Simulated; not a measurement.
# Run report: CH2F4Ge, molecular dynamics (part 2 of 3)

CH2F4Ge, SMILES [F][GeH2][C](F)(F)F; UKS r2SCAN-d3bjatm/6-31G*. The geometry comes from this level: PBE0-D4/def2-TZVP.

Geometry of the input (Å):
```
F  -1.2512  -1.7520  0.3235
Ge 0.2792  -0.9620  0.1340
C  -0.1663  0.9734  -0.1557
F  -0.9120  1.1644  -1.2498
F  0.9657  1.6847  -0.3135
F  -0.8277  1.5026  0.8797
H  0.9489  -1.5376  -1.1145
H  1.0553  -1.1305  1.4408
```

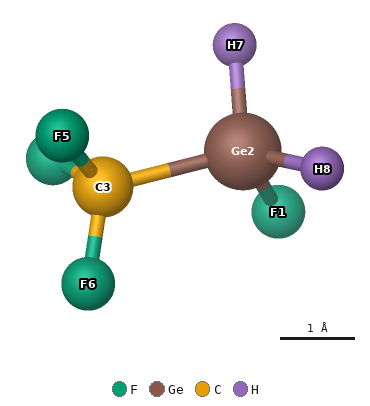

The geometry at step 17 of the log (ball-and-stick view, seen at a tilt; atoms are numbered from 1 in the order of the input).

Trajectory as extended XYZ, continued
```
8
Properties=species:S:1:pos:R:3:forces:R:3 step=3 time_fs=3.0 energy=-68442.52496 temperature=396.1
F    -1.2556   -1.7607    0.3134   -0.0336   0.1616   0.0471
Ge    0.2797   -0.9581    0.1374   -0.9459  -0.1427  -0.9061
C    -0.1356    0.9762   -0.1314   -1.2493  -0.5191  -0.7855
F    -0.9119    1.1550   -1.2506    0.2530  -0.3184   0.2839
F     0.9609    1.6893   -0.3276    1.0445   0.6091   0.0934
F    -0.8337    1.5069    0.8810    0.0244   0.1492   0.4929
H     0.8653   -1.5462   -1.1429    0.2388   0.0790  -0.1514
H     1.0266   -1.2610    1.3763    0.6681  -0.0186   0.9257
8
Properties=species:S:1:pos:R:3:forces:R:3 step=4 time_fs=4.0 energy=-68442.49718 temperature=360.2
F    -1.2571   -1.7635    0.3102   -0.0005   0.2350   0.0603
Ge    0.2796   -0.9569    0.1383   -0.9521  -0.3691  -0.9016
C    -0.1269    0.9762   -0.1243   -1.6222  -0.4259  -0.9712
F    -0.9117    1.1516   -1.2508    0.3971  -0.4094   0.4762
F     0.9602    1.6914   -0.3322    1.1531   0.6786   0.1418
F    -0.8357    1.5085    0.8819    0.1377   0.1230   0.4604
H     0.8416   -1.5481   -1.1553    0.2534   0.1352  -0.1041
H     1.0282   -1.3048    1.3703    0.6334   0.0327   0.8382
8
Properties=species:S:1:pos:R:3:forces:R:3 step=5 time_fs=5.0 energy=-68442.47584 temperature=332.0
F    -1.2586   -1.7662    0.3069    0.0360   0.3034   0.0749
Ge    0.2794   -0.9556    0.1392   -0.8350  -0.6529  -0.7426
C    -0.1195    0.9759   -0.1180   -1.9075  -0.2945  -1.1092
F    -0.9114    1.1481   -1.2507    0.5115  -0.4877   0.6326
F     0.9602    1.6939   -0.3367    1.2047   0.7057   0.1929
F    -0.8377    1.5102    0.8831    0.2485   0.0899   0.4144
H     0.8203   -1.5487   -1.1687    0.2582   0.1943  -0.0325
H     1.0359   -1.3483    1.3722    0.4835   0.1418   0.5695
8
Properties=species:S:1:pos:R:3:forces:R:3 step=6 time_fs=6.0 energy=-68442.45360 temperature=303.0
F    -1.2601   -1.7688    0.3037    0.0747   0.3651   0.0902
Ge    0.2791   -0.9545    0.1399   -0.6497  -0.9670  -0.5052
C    -0.1136    0.9754   -0.1126   -2.0953  -0.1313  -1.2065
F    -0.9107    1.1442   -1.2502    0.5955  -0.5508   0.7533
F     0.9607    1.6967   -0.3412    1.1946   0.6879   0.2484
F    -0.8395    1.5119    0.8845    0.3518   0.0539   0.3590
H     0.8015   -1.5475   -1.1824    0.2581   0.2492   0.0500
H     1.0482   -1.3905    1.3797    0.2703   0.2930   0.2107
8
Properties=species:S:1:pos:R:3:forces:R:3 step=7 time_fs=7.0 energy=-68442.42579 temperature=267.3
F    -1.2616   -1.7711    0.3005    0.1139   0.4186   0.1058
Ge    0.2787   -0.9535    0.1405   -0.4537  -1.2705  -0.2665
C    -0.1094    0.9748   -0.1081   -2.1823   0.0519  -1.2693
F    -0.9098    1.1401   -1.2494    0.6490  -0.5966   0.8396
F     0.9619    1.6998   -0.3455    1.1240   0.6272   0.3085
F    -0.8412    1.5136    0.8861    0.4430   0.0192   0.2982
H     0.7851   -1.5439   -1.1957    0.2572   0.2934   0.1291
H     1.0631   -1.4298    1.3891    0.0488   0.4568  -0.1454
8
Properties=species:S:1:pos:R:3:forces:R:3 step=8 time_fs=8.0 energy=-68442.39496 temperature=228.2
F    -1.2630   -1.7733    0.2974    0.1511   0.4625   0.1210
Ge    0.2782   -0.9526    0.1412   -0.2865  -1.5259  -0.0750
C    -0.1070    0.9742   -0.1047   -2.1713   0.2396  -1.3011
F    -0.9086    1.1357   -1.2482    0.6724  -0.6236   0.8920
F     0.9636    1.7033   -0.3497    0.9996   0.5299   0.3722
F    -0.8426    1.5154    0.8878    0.5185  -0.0102   0.2356
H     0.7712   -1.5374   -1.2077    0.2584   0.3222   0.1924
H     1.0784   -1.4648    1.3972   -0.1422   0.6054  -0.4370
8
Properties=species:S:1:pos:R:3:forces:R:3 step=9 time_fs=9.0 energy=-68442.36880 temperature=195.2
F    -1.2643   -1.7752    0.2943    0.1846   0.4959   0.1350
Ge    0.2777   -0.9520    0.1418   -0.1677  -1.7076   0.0505
C    -0.1063    0.9738   -0.1023   -2.0695   0.4142  -1.3022
F    -0.9070    1.1310   -1.2465    0.6658  -0.6304   0.9104
F     0.9658    1.7070   -0.3536    0.8318   0.4056   0.4372
F    -0.8438    1.5171    0.8897    0.5754  -0.0310   0.1739
H     0.7598   -1.5279   -1.2178    0.2630   0.3325   0.2310
H     1.0924   -1.4940    1.4010   -0.2835   0.7207  -0.6359
8
Properties=species:S:1:pos:R:3:forces:R:3 step=10 time_fs=10.0 energy=-68442.35527 temperature=178.1
F    -1.2655   -1.7768    0.2913    0.2129   0.5184   0.1473
Ge    0.2772   -0.9516    0.1424   -0.1036  -1.8020   0.1085
C    -0.1073    0.9737   -0.1009   -1.8871   0.5585  -1.2698
F    -0.9050    1.1259   -1.2444    0.6288  -0.6160   0.8937
F     0.9685    1.7110   -0.3574    0.6333   0.2651   0.5003
F    -0.8447    1.5188    0.8916    0.6123  -0.0406   0.1150
H     0.7509   -1.5152   -1.2258    0.2714   0.3236   0.2401
H     1.1037   -1.5163    1.3988   -0.3680   0.7930  -0.7352
8
Properties=species:S:1:pos:R:3:forces:R:3 step=11 time_fs=11.0 energy=-68442.35878 temperature=182.5
F    -1.2667   -1.7782    0.2884    0.2352   0.5300   0.1574
Ge    0.2767   -0.9514    0.1430   -0.0952  -1.8037   0.1013
C    -0.1098    0.9741   -0.1006   -1.6358   0.6582  -1.1995
F    -0.9028    1.1206   -1.2418    0.5609  -0.5802   0.8398
F     0.9714    1.7151   -0.3609    0.4172   0.1192   0.5581
F    -0.8452    1.5205    0.8936    0.6288  -0.0374   0.0603
H     0.7446   -1.4994   -1.2314    0.2828   0.2963   0.2188
H     1.1114   -1.5310    1.3895   -0.3937   0.8176  -0.7360
8
Properties=species:S:1:pos:R:3:forces:R:3 step=12 time_fs=12.0 energy=-68442.37824 temperature=207.1
F    -1.2677   -1.7793    0.2855    0.2515   0.5311   0.1651
Ge    0.2761   -0.9515    0.1436   -0.1429  -1.7120   0.0274
C    -0.1136    0.9750   -0.1012   -1.3272   0.7029  -1.0862
F    -0.9002    1.1149   -1.2387    0.4611  -0.5231   0.7456
F     0.9746    1.7192   -0.3641    0.1953  -0.0224   0.6076
F    -0.8455    1.5222    0.8956    0.6256  -0.0209   0.0103
H     0.7410   -1.4808   -1.2350    0.2954   0.2535   0.1702
H     1.1154   -1.5378    1.3732   -0.3588   0.7909  -0.6401
8
Properties=species:S:1:pos:R:3:forces:R:3 step=13 time_fs=13.0 energy=-68442.40702 temperature=243.3
F    -1.2685   -1.7802    0.2828    0.2623   0.5222   0.1702
Ge    0.2755   -0.9518    0.1443   -0.2474  -1.5301  -0.1193
C    -0.1184    0.9765   -0.1027   -0.9722   0.6884  -0.9255
F    -0.8974    1.1090   -1.2353    0.3288  -0.4455   0.6085
F     0.9779    1.7233   -0.3670   -0.0227  -0.1528   0.6469
F    -0.8454    1.5239    0.8976    0.6045   0.0084  -0.0347
H     0.7402   -1.4598   -1.2369    0.3068   0.1991   0.1018
H     1.1160   -1.5371    1.3508   -0.2602   0.7104  -0.4479
8
Properties=species:S:1:pos:R:3:forces:R:3 step=14 time_fs=14.0 energy=-68442.43455 temperature=277.9
F    -1.2693   -1.7808    0.2801    0.2689   0.5041   0.1728
Ge    0.2749   -0.9523    0.1449   -0.4066  -1.2669  -0.3449
C    -0.1241    0.9785   -0.1050   -0.5821   0.6159  -0.7151
F    -0.8945    1.1029   -1.2316    0.1646  -0.3494   0.4270
F     0.9812    1.7274   -0.3696   -0.2293  -0.2673   0.6746
F    -0.8450    1.5256    0.8996    0.5681   0.0489  -0.0751
H     0.7423   -1.4368   -1.2379    0.3135   0.1384   0.0247
H     1.1141   -1.5296    1.3241   -0.0973   0.5763  -0.1640
8
Properties=species:S:1:pos:R:3:forces:R:3 step=15 time_fs=15.0 energy=-68442.44997 temperature=297.2
F    -1.2699   -1.7811    0.2775    0.2727   0.4780   0.1732
Ge    0.2743   -0.9529    0.1455   -0.6087  -0.9411  -0.6444
C    -0.1302    0.9810   -0.1078   -0.1683   0.4927  -0.4558
F    -0.8915    1.0965   -1.2277   -0.0293  -0.2381   0.2017
F     0.9843    1.7313   -0.3718   -0.4194  -0.3638   0.6909
F    -0.8444    1.5273    0.9016    0.5199   0.0982  -0.1116
H     0.7475   -1.4125   -1.2386    0.3119   0.0765  -0.0470
H     1.1112   -1.5166    1.2958    0.1212   0.3974   0.1930
8
Properties=species:S:1:pos:R:3:forces:R:3 step=16 time_fs=16.0 energy=-68442.44742 temperature=294.2
F    -1.2703   -1.7812    0.2750    0.2750   0.4453   0.1715
Ge    0.2736   -0.9537    0.1460   -0.8218  -0.5867  -0.9860
C    -0.1364    0.9840   -0.1110    0.2561   0.3311  -0.1532
F    -0.8885    1.0901   -1.2236   -0.2480  -0.1160  -0.0626
F     0.9873    1.7350   -0.3737   -0.5896  -0.4420   0.6964
F    -0.8435    1.5290    0.9035    0.4637   0.1532  -0.1447
H     0.7556   -1.3875   -1.2398    0.2986   0.0177  -0.0986
H     1.1095   -1.4998    1.2694    0.3660   0.1974   0.5772
8
Properties=species:S:1:pos:R:3:forces:R:3 step=17 time_fs=17.0 energy=-68442.43062 temperature=273.5
F    -1.2707   -1.7810    0.2726    0.2770   0.4073   0.1683
Ge    0.2727   -0.9546    0.1464   -0.9884  -0.2528  -1.3031
C    -0.1425    0.9871   -0.1143    0.6757   0.1463   0.1814
F    -0.8856    1.0836   -1.2196   -0.4825   0.0110  -0.3555
F     0.9899    1.7385   -0.3753   -0.7380  -0.5030   0.6927
F    -0.8423    1.5309    0.9054    0.4037   0.2101  -0.1754
H     0.7666   -1.3623   -1.2419    0.2712  -0.0354  -0.1186
H     1.1113   -1.4810    1.2485    0.5814   0.0164   0.9101
8
Properties=species:S:1:pos:R:3:forces:R:3 step=18 time_fs=18.0 energy=-68442.41162 temperature=250.0
F    -1.2709   -1.7807    0.2703    0.2788   0.3655   0.1641
Ge    0.2717   -0.9555    0.1466   -1.0364   0.0095  -1.5089
C    -0.1480    0.9904   -0.1174    1.0727  -0.0449   0.5301
F    -0.8829    1.0771   -1.2158   -0.7203   0.1362  -0.6606
F     0.9922    1.7418   -0.3764   -0.8636  -0.5489   0.6815
F    -0.8409    1.5328    0.9071    0.3440   0.2655  -0.2040
H     0.7802   -1.3374   -1.2451    0.2294  -0.0824  -0.1012
H     1.1186   -1.4622    1.2363    0.6954  -0.1005   1.0991
8
Properties=species:S:1:pos:R:3:forces:R:3 step=19 time_fs=19.0 energy=-68442.40176 temperature=237.4
F    -1.2709   -1.7802    0.2680    0.2798   0.3211   0.1590
Ge    0.2706   -0.9564    0.1466   -0.9131   0.1712  -1.5387
C    -0.1526    0.9937   -0.1202    1.4261  -0.2274   0.8678
F    -0.8807    1.0707   -1.2123   -0.9445   0.2528  -0.9546
F     0.9940    1.7448   -0.3773   -0.9659  -0.5817   0.6649
F    -0.8394    1.5349    0.9088    0.2883   0.3159  -0.2308
H     0.7960   -1.3134   -1.2493    0.1750  -0.1247  -0.0489
H     1.1327   -1.4443    1.2346    0.6542  -0.1274   1.0813
8
Properties=species:S:1:pos:R:3:forces:R:3 step=20 time_fs=20.0 energy=-68442.40204 temperature=237.0
F    -1.2708   -1.7795    0.2659    0.2785   0.2752   0.1534
Ge    0.2694   -0.9573    0.1464   -0.6199   0.2420  -1.3900
C    -0.1561    0.9968   -0.1222    1.7136  -0.3890   1.1640
F    -0.8789    1.0644   -1.2093   -1.1357   0.3548  -1.2097
F     0.9954    1.7474   -0.3778   -1.0445  -0.6034   0.6450
F    -0.8377    1.5371    0.9103    0.2396   0.3586  -0.2554
H     0.8135   -1.2905   -1.2540    0.1118  -0.1639   0.0285
H     1.1529   -1.4276    1.2433    0.4566  -0.0744   0.8641
8
Properties=species:S:1:pos:R:3:forces:R:3 step=21 time_fs=21.0 energy=-68442.40385 temperature=238.6
F    -1.2706   -1.7786    0.2638    0.2730   0.2286   0.1472
Ge    0.2681   -0.9581    0.1460   -0.2139   0.2611  -1.1207
C    -0.1583    0.9996   -0.1233    1.9145  -0.5222   1.3884
F    -0.8776    1.0582   -1.2069   -1.2755   0.4380  -1.3983
F     0.9962    1.7498   -0.3779   -1.0987  -0.6155   0.6237
F    -0.8359    1.5395    0.9117    0.2004   0.3917  -0.2770
H     0.8321   -1.2692   -1.2584    0.0445  -0.2017   0.1166
H     1.1776   -1.4116    1.2602    0.1558   0.0199   0.5200
8
Properties=species:S:1:pos:R:3:forces:R:3 step=22 time_fs=22.0 energy=-68442.39877 temperature=232.0
F    -1.2702   -1.7777    0.2618    0.2621   0.1827   0.1406
Ge    0.2667   -0.9589    0.1454    0.2251   0.2709  -0.8088
C    -0.1588    1.0019   -0.1233    2.0123  -0.6238   1.5160
F    -0.8771    1.0523   -1.2052   -1.3490   0.5001  -1.4980
F     0.9964    1.7519   -0.3778   -1.1279  -0.6186   0.6024
F    -0.8340    1.5421    0.9130    0.1721   0.4138  -0.2949
H     0.8510   -1.2499   -1.2617   -0.0213  -0.2388   0.2000
H     1.2037   -1.3954    1.2821   -0.1734   0.1137   0.1427
8
Properties=species:S:1:pos:R:3:forces:R:3 step=23 time_fs=23.0 energy=-68442.38604 temperature=216.2
F    -1.2697   -1.7766    0.2598    0.2453   0.1384   0.1336
Ge    0.2654   -0.9597    0.1448    0.6308   0.2985  -0.5143
C    -0.1578    1.0038   -0.1221    1.9982  -0.6946   1.5325
F    -0.8772    1.0467   -1.2043   -1.3484   0.5412  -1.4965
F     0.9961    1.7536   -0.3773   -1.1308  -0.6127   0.5818
F    -0.8320    1.5450    0.9141    0.1553   0.4243  -0.3080
H     0.8698   -1.2328   -1.2631   -0.0805  -0.2751   0.2657
H     1.2282   -1.3781    1.3054   -0.4697   0.1799  -0.1949
8
Properties=species:S:1:pos:R:3:forces:R:3 step=24 time_fs=24.0 energy=-68442.37195 temperature=198.7
F    -1.2690   -1.7755    0.2580    0.2229   0.0969   0.1267
Ge    0.2642   -0.9604    0.1440    0.9630   0.3531  -0.2673
C    -0.1552    1.0051   -0.1196    1.8727  -0.7376   1.4378
F    -0.8780    1.0413   -1.2042   -1.2744   0.5627  -1.3947
F     0.9952    1.7550   -0.3766   -1.1066  -0.5976   0.5622
F    -0.8299    1.5480    0.9150    0.1498   0.4232  -0.3159
H     0.8878   -1.2183   -1.2619   -0.1288  -0.3099   0.3041
H     1.2482   -1.3592    1.3268   -0.6986   0.2091  -0.4529
8
Properties=species:S:1:pos:R:3:forces:R:3 step=25 time_fs=25.0 energy=-68442.36470 temperature=189.8
F    -1.2683   -1.7744    0.2562    0.1960   0.0589   0.1202
Ge    0.2631   -0.9611    0.1433    1.2042   0.4326  -0.0766
C    -0.1510    1.0058   -0.1160    1.6455  -0.7569   1.2455
F    -0.8794    1.0362   -1.2047   -1.1360   0.5672  -1.2059
F     0.9938    1.7562   -0.3755   -1.0544  -0.5724   0.5429
F    -0.8277    1.5513    0.9158    0.1549   0.4105  -0.3185
H     0.9045   -1.2068   -1.2578   -0.1628  -0.3423   0.3099
H     1.2615   -1.3382    1.3439   -0.8473   0.2024  -0.6175
8
Properties=species:S:1:pos:R:3:forces:R:3 step=26 time_fs=26.0 energy=-68442.36976 temperature=196.4
F    -1.2674   -1.7732    0.2544    0.1654   0.0250   0.1141
Ge    0.2621   -0.9618    0.1425    1.3489   0.5305   0.0574
C    -0.1456    1.0059   -0.1114    1.3335  -0.7565   0.9792
F    -0.8815    1.0314   -1.2059   -0.9488   0.5575  -0.9528
F     0.9918    1.7570   -0.3742   -0.9740  -0.5368   0.5230
F    -0.8255    1.5547    0.9165    0.1693   0.3864  -0.3163
H     0.9197   -1.1986   -1.2508   -0.1805  -0.3713   0.2817
H     1.2667   -1.3153    1.3551   -0.9138   0.1650  -0.6864
8
Properties=species:S:1:pos:R:3:forces:R:3 step=27 time_fs=27.0 energy=-68442.38759 temperature=219.0
F    -1.2665   -1.7720    0.2527    0.1322  -0.0044   0.1087
Ge    0.2614   -0.9623    0.1418    1.3961   0.6402   0.1334
C    -0.1390    1.0054   -0.1060    0.9582  -0.7393   0.6675
F    -0.8840    1.0269   -1.2075   -0.7313   0.5366  -0.6624
F     0.9893    1.7576   -0.3727   -0.8664  -0.4905   0.5012
F    -0.8232    1.5584    0.9170    0.1914   0.3510  -0.3101
H     0.9332   -1.1940   -1.2411   -0.1814  -0.3958   0.2216
H     1.2631   -1.2908    1.3597   -0.8988   0.1022  -0.6599
8
Properties=species:S:1:pos:R:3:forces:R:3 step=28 time_fs=28.0 energy=-68442.41347 temperature=251.7
F    -1.2655   -1.7708    0.2511    0.0969  -0.0293   0.1037
Ge    0.2608   -0.9628    0.1410    1.3461   0.7552   0.1444
C    -0.1317    1.0042   -0.1001    0.5422  -0.7068   0.3377
F    -0.8868    1.0227   -1.2095   -0.5016   0.5072  -0.3603
F     0.9863    1.7579   -0.3708   -0.7337  -0.4343   0.4760
F    -0.8208    1.5622    0.9173    0.2191   0.3043  -0.3009
H     0.9449   -1.1931   -1.2292   -0.1667  -0.4149   0.1356
H     1.2510   -1.2653    1.3580   -0.8023   0.0186  -0.5364
8
Properties=species:S:1:pos:R:3:forces:R:3 step=29 time_fs=29.0 energy=-68442.43879 temperature=283.5
F    -1.2645   -1.7696    0.2495    0.0598  -0.0499   0.0988
Ge    0.2604   -0.9632    0.1403    1.2023   0.8691   0.0799
C    -0.1240    1.0026   -0.0938    0.1077  -0.6590   0.0131
F    -0.8900    1.0187   -1.2117   -0.2754   0.4717  -0.0679
F     0.9830    1.7580   -0.3688   -0.5797  -0.3699   0.4464
F    -0.8183    1.5662    0.9174    0.2500   0.2465  -0.2897
H     0.9551   -1.1962   -1.2160   -0.1397  -0.4273   0.0337
H     1.2311   -1.2396    1.3511   -0.6250  -0.0812  -0.3143
8
Properties=species:S:1:pos:R:3:forces:R:3 step=30 time_fs=30.0 energy=-68442.45376 temperature=302.2
F    -1.2634   -1.7684    0.2480    0.0209  -0.0665   0.0934
Ge    0.2602   -0.9634    0.1396    0.9775   0.9731  -0.0672
C    -0.1161    1.0004   -0.0876   -0.3256  -0.5944  -0.2898
F    -0.8932    1.0150   -1.2139   -0.0643   0.4318   0.1999
F     0.9795    1.7579   -0.3665   -0.4095  -0.3000   0.4114
F    -0.8156    1.5703    0.9174    0.2817   0.1781  -0.2776
H     0.9639   -1.2034   -1.2026   -0.1060  -0.4318  -0.0703
H     1.2053   -1.2147    1.3413   -0.3747  -0.1905   0.0002
```

Run time: the run behind this (8 atoms in its input) needed 3.7 min (wall time) on 4 threads of Arm Neoverse V1. Launch command: `dft run in.yaml --threads 4 --pin off --events-out ev --progress --plain --max-ram 10444MiB`. The host was shared, and the program was a development build.
